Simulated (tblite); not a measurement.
Run report: C2H3FOSi, frequency calculation

System: C2H3FOSi.
Method: GFN1-xTB, R-SCC (tblite 0.8.0).

The geometry was optimised with GFN1-xTB.

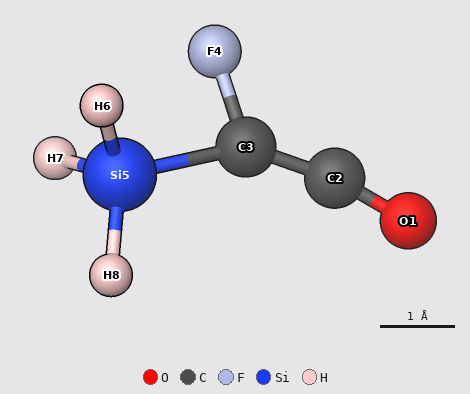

**Figure 1.** The input geometry (ball-and-stick view, seen at a tilt; atoms are numbered from 1 in the order of the input). Bond lengths as drawn: C–C 1.30 Å, C–F 1.40 Å, C–O 1.16 Å, C–Si 1.86 Å and H–Si 1.45 Å.

## The input (script.py)
```python
import json
import numpy as np
from tblite.interface import Calculator
from tblite.interface import symbols_to_numbers
from ase.data import atomic_masses

symbols = list(map(str, np.loadtxt("input.xyz", skiprows=2, usecols=0, dtype=str, ndmin=1)))
numbers = np.array(symbols_to_numbers(symbols))
positions = np.loadtxt("input.xyz", skiprows=2, usecols=(1, 2, 3), ndmin=2) / 0.5291772

calc = Calculator("GFN1-xTB", numbers, positions, charge=0, uhf=0)
calc.set("verbosity", 0)
calc.set("accuracy", 0.01)
sp = calc.singlepoint()
h = 0.005  # bohr
n = positions.size
H, D = np.zeros((n, n)), np.zeros((n, 3))
for a in range(n):
    g, d = [], []
    for sign in (1, -1):
        x = positions.ravel().copy()
        x[a] += sign * h
        calc.update(x.reshape(-1, 3))
        y = calc.singlepoint()
        g.append(y.get('gradient').ravel())
        d.append(y.get('dipole'))
    H[a], D[a] = (g[0] - g[1]) / (2 * h), (d[0] - d[1]) / (2 * h)
mass = np.repeat(atomic_masses[numbers], 3)
H = (H + H.T) / 2 / np.sqrt(np.outer(mass, mass))
# project out translations and rotations
com = positions - atomic_masses[numbers] @ positions / atomic_masses[numbers].sum()
T = [np.tile(v, len(numbers)) for v in np.eye(3)] + [np.cross(com, v).ravel() for v in np.eye(3)]
U, sv, _ = np.linalg.svd((np.array(T) * np.sqrt(mass)).T)
Q = U[:, (sv > 1e-3 * sv.max()).sum():]
w, V = np.linalg.eigh(Q.T @ H @ Q)
freq = np.sign(w) * np.sqrt(np.abs(w)) * 5140.487
inten = (((Q @ V).T / np.sqrt(mass)) @ D) ** 2
inten = inten.sum(axis=1) * 974.88
print(f"E = {sp.get('energy'):.8f} Eh, max gradient {np.abs(sp.get('gradient')).max():.2e} Eh/bohr")
print("mode   frequency/cm^-1   IR/(km/mol)")
for i, (v, s) in enumerate(zip(freq, inten), 1):
    print(f"{i:4d} {v:14.2f} {s:14.3f}")
zpe = freq[freq > 0].sum() / 2 / 219474.63
print(f"imaginary modes: {(freq < -10).sum()}, zero-point energy {zpe:.6f} Eh = {zpe * 27.211386:.4f} eV")
out = {k: np.asarray(sp.get(k)).tolist() for k in ("energy", "gradient", "charges", "dipole", "orbital-energies", "orbital-occupations")}
out.update(symbols=symbols, positions=(positions * 0.529177210903).tolist(), frequencies=freq.tolist(), intensities=inten.tolist(), zpe=zpe)
json.dump(out, open("results.json", "w"))
```

## File input.xyz
```
8
start geometry
O      0.634171    -2.658561     1.256737
C      0.703853    -1.586187     0.814840
C      0.526754    -0.415635     0.281994
F      1.559068     0.510932     0.095071
Si    -0.657862     0.806436    -0.474320
H     -0.591997     1.987442     0.361349
H     -0.157808     1.064827    -1.808686
H     -2.016169     0.290746    -0.526994
```

Hardware: 1 thread of Intel Xeon @ 2.50GHz (Skylake/Cascade Lake), 189 GiB of memory available, shared host.

Run as:
```bash
python script.py
```

## Output
```
E = -17.49457999 Eh, max gradient 2.92e-05 Eh/bohr
mode   frequency/cm^-1   IR/(km/mol)
   1          97.79          1.257
   2         139.41          0.186
   3         202.97         34.229
   4         248.96          0.079
   5         402.79         67.438
   6         532.00         37.822
   7         562.35        142.283
   8         570.08        158.505
   9         609.48         76.567
  10         819.92        573.751
  11         850.04        228.763
  12         857.22        214.082
  13         979.63        185.372
  14        1391.80         26.255
  15        2213.06        231.885
  16        2237.89        143.580
  17        2239.58       1589.972
  18        2242.01        318.408
imaginary modes: 0, zero-point energy 0.039178 Eh = 1.0661 eV
```

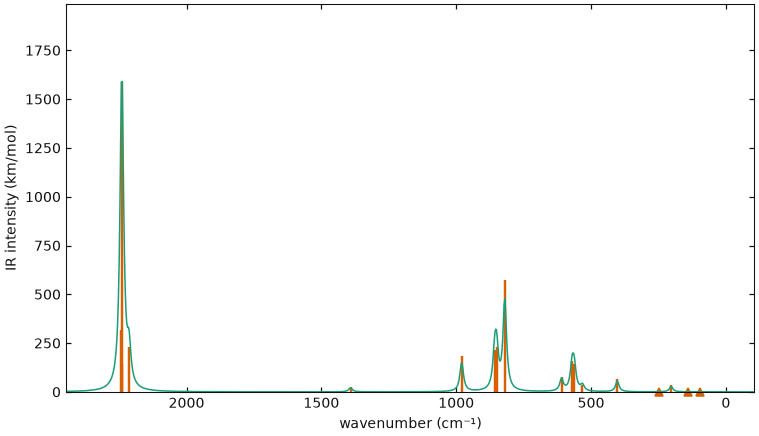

**Figure 2.** Harmonic infrared spectrum, unscaled: sticks (degenerate modes added up, dark ones marked on the axis) with a Lorentzian envelope of 16 cm⁻¹ full width, scaled to the tallest stick. 18 modes from 98 to 2242 cm⁻¹, none imaginary. The strongest line is at 2240 cm⁻¹ (1590 km/mol).

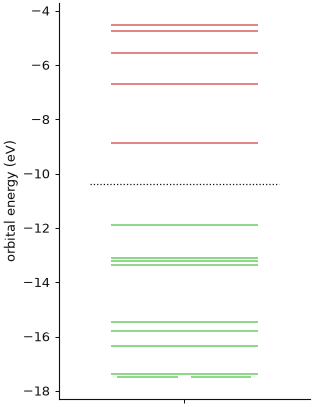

**Figure 3.** Orbital energies near the frontier; the dotted line parts filled from empty levels, and levels within 0.02 eV of each other stand side by side. Highest filled −11.88 eV, lowest empty −8.87 eV, 3.01 eV apart.

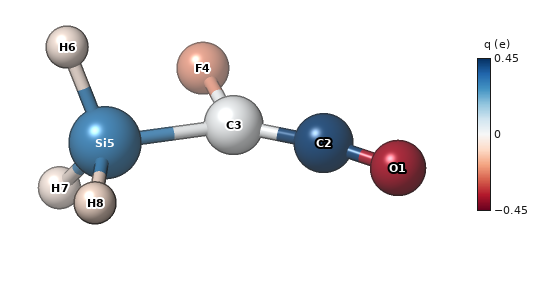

**Figure 4.** Mulliken charges, as the colour of each atom (ball-and-stick view, seen at a tilt; atoms are numbered from 1 in the order of the input). By element: O −0.37, C +0.02 to +0.43, F −0.21, Si +0.30 and H −0.07 to −0.05 e.

## Results in brief

- outcome: converged
- total energy: −17.494580 hartree
- basis functions: 31
- largest force: 0.002 eV/Å
- HOMO: −11.88 eV
- LUMO: −8.87 eV
- zero-point energy: 0.039178 hartree
- dipole moment: 1.64 D
- wavenumbers, lowest and highest: 98 and 2242 cm⁻¹
- wall time: 1.1 s
- peak memory: 0.067 GiB
